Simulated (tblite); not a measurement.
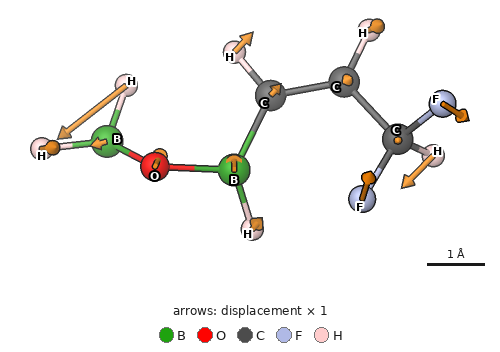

This is a relaxation of C₃H₆B₂F₂O. The starting structure is drawn; orange arrows show the displacements, at their true length. The two geometries are superimposed by the best rigid fit.

The picture is a ball-and-stick view, seen at a tilt.

All numbers below come from GFN2-xTB geometry optimisation, gas phase (tblite). 

**Atoms of which element are displaced furthest, and by how much?**

Hydrogen: up to 1.63 Å, against 1.12 Å for oxygen.

**What happened in the run?**

The atom that moves furthest after the best rigid fit is an H atom (1.63 Å). By element the largest moves are H 1.63 Å, O 1.12 Å, F 0.90 Å, B 0.74 Å, C 0.31 Å. Some distances before and after: B–O 1.476 → 1.295 Å, B–H 1.207 → 1.180 Å, C–C 1.514 → 1.500 Å, C–H 1.116 → 1.102 Å. Bond angles that change, for instance: B–O–B 112.0° → 178.3°, C–C–H 103.5° → 113.7°, O–B–H 113.5° → 119.4°. Among other motions, groups turn about C–C by about 60°. The energy falls by 47.4 kcal/mol in 104 geometry steps. Cost: 0.55 s on 1 thread of Arm Neoverse V1, on a shared host.
